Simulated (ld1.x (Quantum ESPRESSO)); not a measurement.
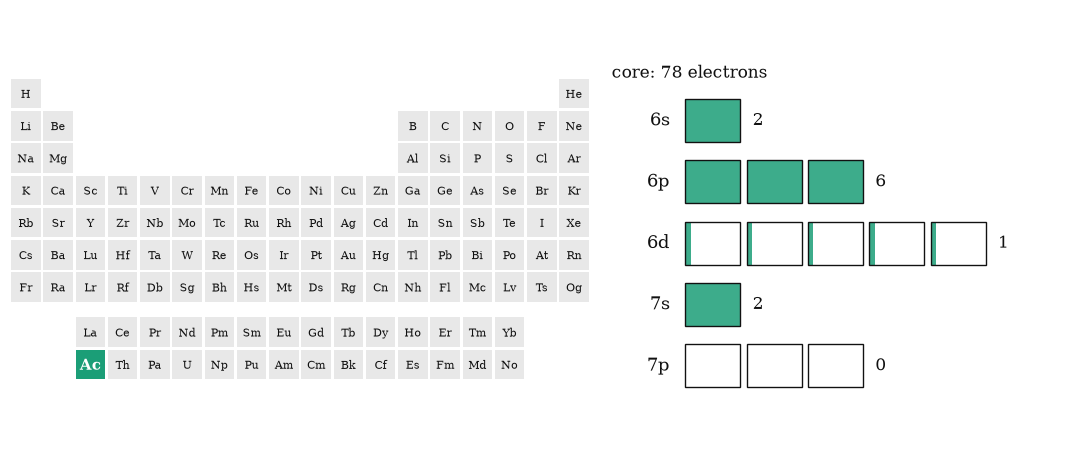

Fig. 1: Left, the place of actinium in the periodic table; right, the valence shells of the reference configuration: a box for each of the 2l + 1 orbitals, shaded by the share of the shell that is filled, with the electron count at the right.

**Ac: pseudopotential generation (part 1 of 2)**

System: actinium (Ac, Z = 89), core [Xe] 4f14 5d10, reference valence 6s2 6p6 6d1 7s2 7p0, valence charge 11.
Method: TM potential, BP86, fully relativistic, made with ld1.x (Quantum ESPRESSO) 7.5.

## The program's output
```
     Program LD1 v.7.5
 classical turning point too close to mesh           7           0          -1
 classical turning point too close to mesh           7           1           1
 classical turning point too close to mesh           7           1          -2
     --------------------------- All-electron run ----------------------------

     Ac
     dirac relativistic calculation

     atomic number is 89.00
     dft =BP   lsd =0 sic =0 latt =0  beta=0.20 tr2=1.0E-14
     Exchange-correlation= BP
                           (   1   1   1   1   0   0   0)
     mesh =1289 r(mesh) = 100.62127 a.u. xmin = -7.00 dx = 0.01250
     1 Ry =  13.60569312 eV, c = 137.03599908

     n l j   nl                  e(Ry)          e(Ha)          e(eV)
     Spin orbit split results
     1 0 0.5 1S 1( 2.00)     -7857.1900     -3928.5950   -106902.5156
     2 0 0.5 2S 1( 2.00)     -1448.8627      -724.4314    -19712.7814
     2 1 0.5 2P 1( 2.00)     -1395.3095      -697.6547    -18984.1525
     2 1 1.5 2P 1( 4.00)     -1156.2541      -578.1271    -15731.6391
     3 0 0.5 3S 1( 2.00)      -361.2133      -180.6066     -4914.5569
     3 1 0.5 3P 1( 2.00)      -336.9554      -168.4777     -4584.5116
     3 1 1.5 3P 1( 4.00)      -282.3695      -141.1847     -3841.8326
     4 0 0.5 4S 1( 2.00)       -89.7309       -44.8654     -1220.8505
     4 1 0.5 4P 1( 2.00)       -78.9285       -39.4642     -1073.8763
     4 1 1.5 4P 1( 4.00)       -64.9468       -32.4734      -883.6460
     3 2 1.5 3D 1( 4.00)      -243.5952      -121.7976     -3314.2818
     3 2 2.5 3D 1( 6.00)      -232.3423      -116.1711     -3161.1780
     5 0 0.5 5S 1( 2.00)       -19.2330        -9.6165      -261.6779
     5 1 0.5 5P 1( 2.00)       -15.1724        -7.5862      -206.4316
     5 1 1.5 5P 1( 4.00)       -12.0355        -6.0177      -163.7508
     4 2 1.5 4D 1( 4.00)       -47.6374       -23.8187      -648.1405
     4 2 2.5 4D 1( 6.00)       -45.0474       -22.5237      -612.9016
     6 0 0.5 6S 1( 2.00)        -2.9739        -1.4870       -40.4625
     5 2 1.5 5D 1( 4.00)        -6.1319        -3.0659       -83.4284
     5 2 2.5 5D 1( 6.00)        -5.6783        -2.8391       -77.2569
     4 3 2.5 4F 1( 6.00)       -22.3726       -11.1863      -304.3941
     4 3 3.5 4F 1( 8.00)       -21.7202       -10.8601      -295.5190
     6 1 0.5 6P 1( 2.00)        -1.8505        -0.9252       -25.1767
     6 1 1.5 6P 1( 4.00)        -1.3571        -0.6786       -18.4647
     6 2 1.5 6D 1( 0.40)        -0.1908        -0.0954        -2.5964
     6 2 2.5 6D 1( 0.60)        -0.1631        -0.0816        -2.2197
     7 0 0.5 7S 1( 2.00)        -0.2997        -0.1498        -4.0776
     7 1 0.5 7P 1( 0.00)        -0.1219        -0.0610        -1.6590
     7 1 1.5 7P 1( 0.00)        -0.0837        -0.0418        -1.1386
     Averaged results
     1 0     1S 1( 2.00)     -7857.1900     -3928.5950   -106902.5156
     2 0     2S 1( 2.00)     -1448.8627      -724.4314    -19712.7814
     2 1     2P 1( 6.00)     -1235.9393      -617.9696    -16815.8102
     3 0     3S 1( 2.00)      -361.2133      -180.6066     -4914.5569
     3 1     3P 1( 6.00)      -300.5648      -150.2824     -4089.3923
     4 0     4S 1( 2.00)       -89.7309       -44.8654     -1220.8505
     4 1     4P 1( 6.00)       -69.6073       -34.8037      -947.0561
     3 2     3D 1(10.00)      -236.8435      -118.4217     -3222.4195
     5 0     5S 1( 2.00)       -19.2330        -9.6165      -261.6779
     5 1     5P 1( 6.00)       -13.0811        -6.5406      -177.9777
     4 2     4D 1(10.00)       -46.0834       -23.0417      -626.9971
     6 0     6S 1( 2.00)        -2.9739        -1.4870       -40.4625
     5 2     5D 1(10.00)        -5.8597        -2.9299       -79.7255
     4 3     4F 1(14.00)       -21.9998       -10.9999      -299.3226
     6 1     6P 1( 6.00)        -1.5216        -0.7608       -20.7020
     6 2     6D 1( 1.00)        -0.1742        -0.0871        -2.3704
     7 0     7S 1( 2.00)        -0.2997        -0.1498        -4.0776
     7 1     7P 1( 0.00)        -0.0964        -0.0482        -1.3120

     final scf error:  6.0E-15 reached in  32 iterations

     Etot =  -51577.553046 Ry,  -25788.776523 Ha, -701748.358785 eV

     Ekin =   62213.998135 Ry,   31106.999067 Ha,  846464.566576 eV
     Encl = -132261.646417 Ry,  -66130.823209 Ha,-1799511.373095 eV
     Eh   =   19376.641642 Ry,    9688.320821 Ha,  263632.639932 eV
     Exc  =    -906.546406 Ry,    -453.273203 Ha,  -12334.192198 eV

     normalization and overlap integrals

     s(1S/1S) =  1.000000  <r> =   0.0143  <r2> =    0.0003  r(max) =   0.0086
     s(2S/2S) =  1.000000  <r> =   0.0594  <r2> =    0.0042  r(max) =   0.0510
     s(2P/2P) =  1.000000  <r> =   0.0483  <r2> =    0.0029  r(max) =   0.0373
     s(2P/2P) =  1.000000  <r> =   0.0581  <r2> =    0.0041  r(max) =   0.0456
     s(3S/3S) =  1.000000  <r> =   0.1545  <r2> =    0.0275  r(max) =   0.1439
     s(3P/3P) =  1.000000  <r> =   0.1455  <r2> =    0.0248  r(max) =   0.1335
     s(3P/3P) =  1.000000  <r> =   0.1632  <r2> =    0.0310  r(max) =   0.1494
     s(4S/4S) =  1.000000  <r> =   0.3374  <r2> =    0.1287  r(max) =   0.3203
     s(4P/4P) =  1.000000  <r> =   0.3365  <r2> =    0.1290  r(max) =   0.3163
     s(4P/4P) =  1.000000  <r> =   0.3724  <r2> =    0.1575  r(max) =   0.3495
     s(3D/3D) =  1.000000  <r> =   0.1410  <r2> =    0.0233  r(max) =   0.1164
     s(3D/3D) =  1.000000  <r> =   0.1463  <r2> =    0.0250  r(max) =   0.1208
     s(5S/5S) =  1.000000  <r> =   0.7146  <r2> =    0.5711  r(max) =   0.6780
     s(5P/5P) =  1.000000  <r> =   0.7479  <r2> =    0.6283  r(max) =   0.6951
     s(5P/5P) =  1.000000  <r> =   0.8280  <r2> =    0.7698  r(max) =   0.7683
     s(4D/4D) =  1.000000  <r> =   0.3710  <r2> =    0.1587  r(max) =   0.3409
     s(4D/4D) =  1.000000  <r> =   0.3819  <r2> =    0.1680  r(max) =   0.3495
     s(6S/6S) =  1.000000  <r> =   1.6024  <r2> =    2.8693  r(max) =   1.4716
     s(5D/5D) =  1.000000  <r> =   0.9450  <r2> =    1.0159  r(max) =   0.8491
     s(5D/5D) =  1.000000  <r> =   0.9746  <r2> =    1.0807  r(max) =   0.8705
     s(4F/4F) =  1.000000  <r> =   0.3761  <r2> =    0.1666  r(max) =   0.3009
     s(4F/4F) =  1.000000  <r> =   0.3817  <r2> =    0.1714  r(max) =   0.3046
     s(6P/6P) =  1.000000  <r> =   1.8094  <r2> =    3.6839  r(max) =   1.6062
     s(6P/6P) =  1.000000  <r> =   2.0507  <r2> =    4.7415  r(max) =   1.7974
     s(6D/6D) =  1.000000  <r> =   3.4395  <r2> =   14.0651  r(max) =   2.5828
     s(6D/6D) =  1.000000  <r> =   3.6416  <r2> =   15.8015  r(max) =   2.7152
     s(7S/7S) =  1.000000  <r> =   4.3252  <r2> =   21.0751  r(max) =   3.7579
     s(7P/7P) =  1.000000  <r> =   5.6019  <r2> =   35.7243  r(max) =   4.7653
     s(7P/7P) =  1.000000  <r> =   6.4126  <r2> =   46.9898  r(max) =   5.3998

     ------------------------ End of All-electron run ------------------------

     --------------------- Generating NC pseudopotential ---------------------

      Generating local pot.: lloc=2, j= 1.50, matching radius rcloc =   3.2000

      Generating local pot.: lloc=2, j= 2.50, matching radius rcloc =   3.2000

      Computing core charge for nlcc:

       r > 1.42 : true rho core
      Core charge pseudized with two Bessel functions
      Integrated core pseudo-charge :  21.89

     Fully relativistic calculation: |psi|^2

     Wfc 6S LC norm =  0.99975751 SC norm =  0.00024244 missing  0.00000005

     Wfc 6P LC norm =  0.99981050 SC norm =  0.00018942 missing  0.00000008

     Wfc 6P LC norm =  0.99985176 SC norm =  0.00014767 missing  0.00000058

      Wfc   6S  rcut= 2.426  Using Troullier-Martins method

      Wfc   6P  rcut= 3.038  Using Troullier-Martins method

      Wfc   6P  rcut= 3.038  Using Troullier-Martins method

      Wfc   5F  rcut= 2.681  Using Troullier-Martins method

      Wfc   5F  rcut= 2.681  Using Troullier-Martins method

     ------------------- End of pseudopotential generation -------------------

 classical turning point too close to mesh           7           0          -1
 classical turning point too close to mesh           7           1           1
 classical turning point too close to mesh           7           1          -2
     --------------------------- All-electron run ----------------------------

     Ac
     dirac relativistic calculation

     atomic number is 89.00
     dft =BP   lsd =0 sic =0 latt =0  beta=0.20 tr2=1.0E-14
     Exchange-correlation= BP
                           (   1   1   1   1   0   0   0)
     mesh =1289 r(mesh) = 100.62127 a.u. xmin = -7.00 dx = 0.01250
     1 Ry =  13.60569312 eV, c = 137.03599908

     n l j   nl                  e(Ry)          e(Ha)          e(eV)
     Spin orbit split results
     1 0 0.5 1S 1( 2.00)     -7857.1900     -3928.5950   -106902.5156
     2 0 0.5 2S 1( 2.00)     -1448.8627      -724.4314    -19712.7814
     2 1 0.5 2P 1( 2.00)     -1395.3095      -697.6547    -18984.1525
     2 1 1.5 2P 1( 4.00)     -1156.2541      -578.1271    -15731.6391
     3 0 0.5 3S 1( 2.00)      -361.2133      -180.6066     -4914.5569
     3 1 0.5 3P 1( 2.00)      -336.9554      -168.4777     -4584.5116
     3 1 1.5 3P 1( 4.00)      -282.3695      -141.1847     -3841.8326
     4 0 0.5 4S 1( 2.00)       -89.7309       -44.8654     -1220.8505
     4 1 0.5 4P 1( 2.00)       -78.9285       -39.4642     -1073.8763
     4 1 1.5 4P 1( 4.00)       -64.9468       -32.4734      -883.6460
     3 2 1.5 3D 1( 4.00)      -243.5952      -121.7976     -3314.2818
     3 2 2.5 3D 1( 6.00)      -232.3423      -116.1711     -3161.1780
     5 0 0.5 5S 1( 2.00)       -19.2330        -9.6165      -261.6779
     5 1 0.5 5P 1( 2.00)       -15.1724        -7.5862      -206.4316
     5 1 1.5 5P 1( 4.00)       -12.0355        -6.0177      -163.7508
     4 2 1.5 4D 1( 4.00)       -47.6374       -23.8187      -648.1405
     4 2 2.5 4D 1( 6.00)       -45.0474       -22.5237      -612.9016
     6 0 0.5 6S 1( 2.00)        -2.9739        -1.4870       -40.4625
     5 2 1.5 5D 1( 4.00)        -6.1319        -3.0659       -83.4284
     5 2 2.5 5D 1( 6.00)        -5.6783        -2.8391       -77.2569
     4 3 2.5 4F 1( 6.00)       -22.3726       -11.1863      -304.3941
     4 3 3.5 4F 1( 8.00)       -21.7202       -10.8601      -295.5190
     6 1 0.5 6P 1( 2.00)        -1.8505        -0.9252       -25.1767
     6 1 1.5 6P 1( 4.00)        -1.3571        -0.6786       -18.4647
     6 2 1.5 6D 1( 0.40)        -0.1908        -0.0954        -2.5964
     6 2 2.5 6D 1( 0.60)        -0.1631        -0.0816        -2.2197
     7 0 0.5 7S 1( 2.00)        -0.2997        -0.1498        -4.0776
     7 1 0.5 7P 1( 0.00)        -0.1219        -0.0610        -1.6590
     7 1 1.5 7P 1( 0.00)        -0.0837        -0.0418        -1.1386
     Averaged results
     1 0     1S 1( 2.00)     -7857.1900     -3928.5950   -106902.5156
     2 0     2S 1( 2.00)     -1448.8627      -724.4314    -19712.7814
     2 1     2P 1( 6.00)     -1235.9393      -617.9696    -16815.8102
     3 0     3S 1( 2.00)      -361.2133      -180.6066     -4914.5569
     3 1     3P 1( 6.00)      -300.5648      -150.2824     -4089.3923
     4 0     4S 1( 2.00)       -89.7309       -44.8654     -1220.8505
     4 1     4P 1( 6.00)       -69.6073       -34.8037      -947.0561
     3 2     3D 1(10.00)      -236.8435      -118.4217     -3222.4195
     5 0     5S 1( 2.00)       -19.2330        -9.6165      -261.6779
     5 1     5P 1( 6.00)       -13.0811        -6.5406      -177.9777
     4 2     4D 1(10.00)       -46.0834       -23.0417      -626.9971
     6 0     6S 1( 2.00)        -2.9739        -1.4870       -40.4625
     5 2     5D 1(10.00)        -5.8597        -2.9299       -79.7255
     4 3     4F 1(14.00)       -21.9998       -10.9999      -299.3226
     6 1     6P 1( 6.00)        -1.5216        -0.7608       -20.7020
     6 2     6D 1( 1.00)        -0.1742        -0.0871        -2.3704
     7 0     7S 1( 2.00)        -0.2997        -0.1498        -4.0776
     7 1     7P 1( 0.00)        -0.0964        -0.0482        -1.3120

     final scf error:  6.0E-15 reached in  32 iterations

     Etot =  -51577.553046 Ry,  -25788.776523 Ha, -701748.358785 eV

     Ekin =   62213.998135 Ry,   31106.999067 Ha,  846464.566576 eV
     Encl = -132261.646417 Ry,  -66130.823209 Ha,-1799511.373095 eV
     Eh   =   19376.641642 Ry,    9688.320821 Ha,  263632.639932 eV
     Exc  =    -906.546406 Ry,    -453.273203 Ha,  -12334.192198 eV

     normalization and overlap integrals

     s(1S/1S) =  1.000000  <r> =   0.0143  <r2> =    0.0003  r(max) =   0.0086
     s(2S/2S) =  1.000000  <r> =   0.0594  <r2> =    0.0042  r(max) =   0.0510
     s(2P/2P) =  1.000000  <r> =   0.0483  <r2> =    0.0029  r(max) =   0.0373
     s(2P/2P) =  1.000000  <r> =   0.0581  <r2> =    0.0041  r(max) =   0.0456
     s(3S/3S) =  1.000000  <r> =   0.1545  <r2> =    0.0275  r(max) =   0.1439
     s(3P/3P) =  1.000000  <r> =   0.1455  <r2> =    0.0248  r(max) =   0.1335
     s(3P/3P) =  1.000000  <r> =   0.1632  <r2> =    0.0310  r(max) =   0.1494
     s(4S/4S) =  1.000000  <r> =   0.3374  <r2> =    0.1287  r(max) =   0.3203
     s(4P/4P) =  1.000000  <r> =   0.3365  <r2> =    0.1290  r(max) =   0.3163
     s(4P/4P) =  1.000000  <r> =   0.3724  <r2> =    0.1575  r(max) =   0.3495
     s(3D/3D) =  1.000000  <r> =   0.1410  <r2> =    0.0233  r(max) =   0.1164
     s(3D/3D) =  1.000000  <r> =   0.1463  <r2> =    0.0250  r(max) =   0.1208
     s(5S/5S) =  1.000000  <r> =   0.7146  <r2> =    0.5711  r(max) =   0.6780
     s(5P/5P) =  1.000000  <r> =   0.7479  <r2> =    0.6283  r(max) =   0.6951
     s(5P/5P) =  1.000000  <r> =   0.8280  <r2> =    0.7698  r(max) =   0.7683
     s(4D/4D) =  1.000000  <r> =   0.3710  <r2> =    0.1587  r(max) =   0.3409
     s(4D/4D) =  1.000000  <r> =   0.3819  <r2> =    0.1680  r(max) =   0.3495
     s(6S/6S) =  1.000000  <r> =   1.6024  <r2> =    2.8693  r(max) =   1.4716
     s(5D/5D) =  1.000000  <r> =   0.9450  <r2> =    1.0159  r(max) =   0.8491
     s(5D/5D) =  1.000000  <r> =   0.9746  <r2> =    1.0807  r(max) =   0.8705
     s(4F/4F) =  1.000000  <r> =   0.3761  <r2> =    0.1666  r(max) =   0.3009
     s(4F/4F) =  1.000000  <r> =   0.3817  <r2> =    0.1714  r(max) =   0.3046
     s(6P/6P) =  1.000000  <r> =   1.8094  <r2> =    3.6839  r(max) =   1.6062
     s(6P/6P) =  1.000000  <r> =   2.0507  <r2> =    4.7415  r(max) =   1.7974
     s(6D/6D) =  1.000000  <r> =   3.4395  <r2> =   14.0651  r(max) =   2.5828
     s(6D/6D) =  1.000000  <r> =   3.6416  <r2> =   15.8015  r(max) =   2.7152
     s(7S/7S) =  1.000000  <r> =   4.3252  <r2> =   21.0751  r(max) =   3.7579
     s(7P/7P) =  1.000000  <r> =   5.6019  <r2> =   35.7243  r(max) =   4.7653
     s(7P/7P) =  1.000000  <r> =   6.4126  <r2> =   46.9898  r(max) =   5.3998

     ------------------------ End of All-electron run ------------------------

     Computing logarithmic derivative in   3.50831

       Warning: n=1, l=0 expected 0 nodes, found 1
       Setting wfc to zero for this iteration
       (This warning will only be printed once per wavefunction)

       Warning: n=2, l=1 expected 0 nodes, found 1
       Setting wfc to zero for this iteration
       (This warning will only be printed once per wavefunction)

     Computing logarithmic derivative in   3.50831
     Computing the partial wave expansion
     R is outside the sphere for l=    0 j= 0.50
     R is outside the sphere for l=    1 j= 0.50
     R is outside the sphere for l=    1 j= 1.50
       no projector for channel:   2
       no projector for channel:   2
     R is outside the sphere for l=    3 j= 2.50
     R is outside the sphere for l=    3 j= 3.50

     ---------------------- Testing the pseudopotential ----------------------

     Ac
     dirac relativistic calculation

     atomic number is 89.00   valence charge is 11.00
     dft =BP   lsd =0 sic =0 latt =0  beta=0.20 tr2=1.0E-14
     mesh =1289 r(mesh) = 100.62127 xmin = -7.00 dx = 0.01250

     n l  j  nl             e AE (Ry)       e PS (Ry)    De AE-PS (Ry)
     1 0 0.5 6S   1( 2.00)       -2.97394       -2.97394       -0.00000
     2 1 0.5 6P   1( 2.00)       -1.85045       -1.85045       -0.00000
     2 1 1.5 6P   1( 4.00)       -1.35713       -1.35713        0.00000
     3 2 1.5 6D   1( 0.40)       -0.19083       -0.17357       -0.01726  !
     3 2 2.5 6D   1( 0.60)       -0.16314       -0.17357        0.01043  !
     2 0 0.5 7S   1( 2.00)       -0.29970       -0.35375        0.05406  !
     3 1 0.5 7P   1( 0.00)       -0.12193       -0.12500        0.00307
     3 1 1.5 7P   1( 0.00)       -0.08369       -0.08727        0.00359

     eps = 6.6E-15  iter = 24

     Etot =  -51577.553046 Ry,  -25788.776523 Ha, -701748.358785 eV
     Etotps =  -106.912712 Ry,     -53.456356 Ha,   -1454.621556 eV

     Ekin =      13.098536 Ry,       6.549268 Ha,     178.214658 eV
     Encl =    -106.072951 Ry,     -53.036476 Ha,   -1443.196020 eV
     Ehrt =      47.595605 Ry,      23.797803 Ha,     647.571198 eV
     Ecxc =     -56.265940 Ry,     -28.132970 Ha,    -765.537116 eV
     (Ecc =     -44.853704 Ry,     -22.426852 Ha,    -610.265733 eV)
     Epseu=      -5.267962 Ry,      -2.633981 Ha,     -71.674277 eV

     ---------------------- End of pseudopotential test ----------------------
```

## Output of the test run (extracts)
```
     ---------------------- Testing the pseudopotential ----------------------

     Ac
     dirac relativistic calculation

     atomic number is 89.00   valence charge is 11.00
     dft =BP   lsd =0 sic =0 latt =0  beta=0.20 tr2=1.0E-14
     mesh =1289 r(mesh) = 100.62127 xmin = -7.00 dx = 0.01250

     n l  j  nl             e AE (Ry)       e PS (Ry)    De AE-PS (Ry)
     1 0 0.5 6S   1( 2.00)       -2.97394       -2.97394       -0.00000
     2 1 0.5 6P   1( 2.00)       -1.85045       -1.85045       -0.00000
     2 1 1.5 6P   1( 4.00)       -1.35713       -1.35713        0.00000
     3 2 1.5 6D   1( 0.40)       -0.19083       -0.17357       -0.01726  !
     3 2 2.5 6D   1( 0.60)       -0.16314       -0.17357        0.01043  !
     2 0 0.5 7S   1( 2.00)       -0.29970       -0.35375        0.05406  !
     3 1 0.5 7P   1( 0.00)       -0.12193       -0.12500        0.00307
     3 1 1.5 7P   1( 0.00)       -0.08369       -0.08727        0.00359

     eps = 6.6E-15  iter = 25

     Etot =  -51577.553047 Ry,  -25788.776523 Ha, -701748.358786 eV
     Etotps =  -106.912708 Ry,     -53.456354 Ha,   -1454.621501 eV

     Ekin =      13.098539 Ry,       6.549270 Ha,     178.214704 eV
     Encl =    -106.072949 Ry,     -53.036474 Ha,   -1443.195992 eV
     Ehrt =      47.595604 Ry,      23.797802 Ha,     647.571176 eV
     Ecxc =     -56.265940 Ry,     -28.132970 Ha,    -765.537113 eV
     (Ecc =     -44.853704 Ry,     -22.426852 Ha,    -610.265733 eV)
     Epseu=      -5.267962 Ry,      -2.633981 Ha,     -71.674276 eV

     ---------------------- End of pseudopotential test ----------------------

     ---------------------- Testing the pseudopotential ----------------------

     Ac
     dirac relativistic calculation

     atomic number is 89.00   valence charge is 11.00
     dft =BP   lsd =0 sic =0 latt =0  beta=0.20 tr2=1.0E-14
     mesh =1289 r(mesh) = 100.62127 xmin = -7.00 dx = 0.01250

     n l  j  nl             e AE (Ry)       e PS (Ry)    De AE-PS (Ry)
     1 0 0.5 6S   1( 2.00)       -3.40024       -3.45475        0.05451  !
     2 1 0.5 6P   1( 2.00)       -2.27559       -2.32516        0.04958  !
     2 1 1.5 6P   1( 4.00)       -1.77990       -1.82511        0.04521  !
     3 2 1.5 6D   1( 0.40)       -0.57798       -0.59272        0.01474  !
     3 2 2.5 6D   1( 0.60)       -0.54438       -0.59272        0.04834  !
     2 0 0.5 7S   1( 1.00)       -0.65110       -0.75909        0.10799  !
     3 1 0.5 7P   1( 0.00)       -0.43224       -0.47133        0.03909  !
     3 1 1.5 7P   1( 0.00)       -0.37109       -0.41185        0.04075  !

     eps = 8.2E-15  iter = 13

     Etot =  -51577.081000 Ry,  -25788.540500 Ha, -701741.936268 eV
     Etotps =  -106.361329 Ry,     -53.180665 Ha,   -1447.119607 eV
     dEtot_ae =       0.472046 Ry
     dEtot_ps =       0.551379 Ry,   Delta E=      -0.079333 Ry

     Ekin =      12.904983 Ry,       6.452492 Ha,     175.581242 eV
     Encl =    -100.930260 Ry,     -50.465130 Ha,   -1373.226145 eV
     Ehrt =      42.730290 Ry,      21.365145 Ha,     581.375209 eV
     Ecxc =     -55.783860 Ry,     -27.891930 Ha,    -758.978079 eV
     (Ecc =     -44.853704 Ry,     -22.426852 Ha,    -610.265733 eV)
     Epseu=      -5.282482 Ry,      -2.641241 Ha,     -71.871835 eV

     ---------------------- End of pseudopotential test ----------------------
```

(Continued in part 2.) Outcome of the run: generated; no spin-orbit splitting in 6d; the pseudo-atom misses its reference levels by up to 0.74 eV (7s, which has no pseudo-wave of its own); ld1.x warns of wrong node counts.

Cost: the run behind this needed 3.6 s (wall time) on one thread (processor not recorded).
